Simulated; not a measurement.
Abstraction of H: SnH2(CH3)(CN) + SiH(CC)Cl2 → SnH(CH3)(CN) + C2H2Cl2Si

Gas-phase species: SnH2(CH3)(CN), singlet; SiH(CC)Cl2, doublet; SnH(CH3)(CN), doublet; C2H2Cl2Si `C#C[SiH](Cl)Cl`, singlet. A radical takes H: the energy is the difference in strength between the Sn–H bond broken and the C–H bond made.

Shapes, held fixed at every level: PBE0-D4/def2-TZVP. Programs: an electronic-structure code. The zero-point and thermal change to 298 K, harmonic and unscaled (PBE0-D4/def2-TZVP), is +8.9 kJ/mol.

```
                level           kind  ΔH(298 K) (kJ/mol)
          HF/def2-SVP   Hartree–Fock              -181.7
        HF/def2-TZVPP   Hartree–Fock              -184.6
     SPW92/def2-TZVPP            LDA              -258.3
 r2SCAN-D4/def2-TZVPP       meta-GGA              -236.1
  B3LYP-D4/def2-TZVPP  global hybrid              -248.9
  BHLYP-D4/def2-TZVPP  global hybrid              -242.5
r2SCAN0-D4/def2-TZVPP  global hybrid              -234.3
    B2PLYP/def2-TZVPP  double hybrid              -247.6
```

B2PLYP/def2-TZVPP gives ΔH(298 K) = -247.6 kJ/mol; the levels span -258.3 to -181.7. The median of the levels is -239.3. No measured value is set beside it here. Spin contamination: SiH(CC)Cl2 (⟨S²⟩ up to 1.18). Open shells run unrestricted. For atoms past krypton def2 sets carry core potentials with scalar relativity. Outer-core shells of Sn are correlated, in sets that cover them unevenly.

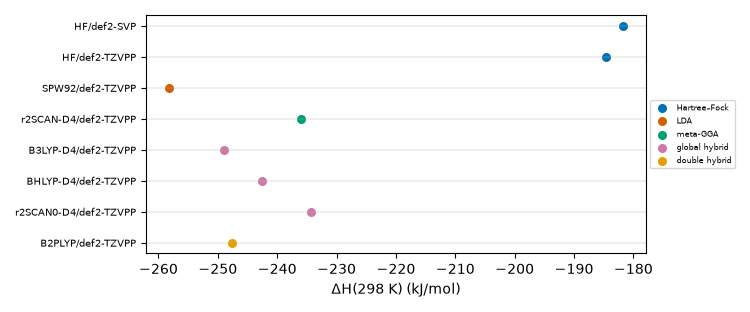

The values of the table, level by level.

Time and hardware: 36 timed runs behind this (inputs of 6 to 9 atoms) needed 1.1 s to 4.8 min of wall time each (median 8.5 s), on 2 to 4 threads of Arm Neoverse V2 or Intel Xeon at 2.8 GHz (where recorded). Of these: BHLYP-D4/def2-TZVPP single point (4 runs), 3.3 to 9.5 s each; PBE0-D4/def2-TZVP vibrational analysis (4 runs), 76 s to 4.8 min each. This isn't a like-for-like benchmark. Some hosts were shared with other jobs. The program was a development build.
